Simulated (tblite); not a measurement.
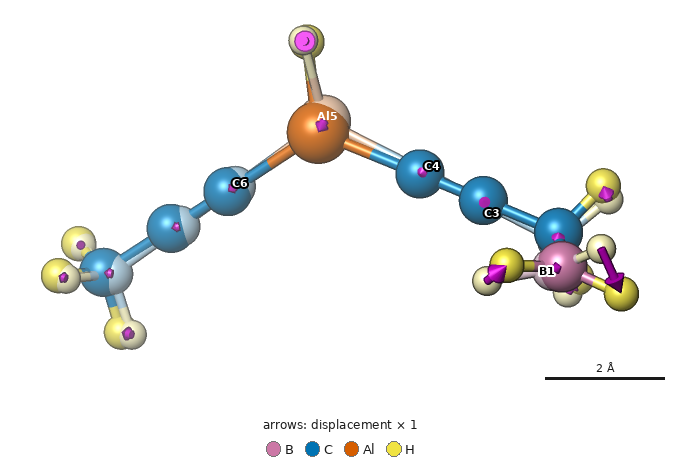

A relaxation of C6H8AlB. The starting structure is drawn faded, the final one solid; purple arrows show the displacements, at their true length. The two geometries are superimposed by the best rigid fit.

A ball-and-stick model, seen at a tilt.

Method: tblite 0.8.0, GFN2-xTB geometry optimisation, gas phase. 

### What did the optimiser do to the structure, and how much energy did it gain?

The energy falls by 0.548 eV in 103 geometry steps. The atom that moves furthest after the best rigid fit is an H atom (0.90 Å). Largest moves by element: H 0.90 Å, Al 0.24 Å, C 0.20 Å, B 0.17 Å. Near-neighbour distances that change, for instance: Al–H 1.613 → 1.547 Å, B–H 1.208 → 1.168 Å, C–H 1.126 → 1.090 Å, Al–C 1.960 → 1.941 Å. Among the angles between lasting bonds that change: C–Al–C 119.9° → 127.3°, C–B–H 114.2° → 121.6°, H–C–H 115.1° → 108.8°. The run took 0.94 s on 1 thread of Intel(R) Xeon(R) Processor @ 2.70GHz, on a shared host.
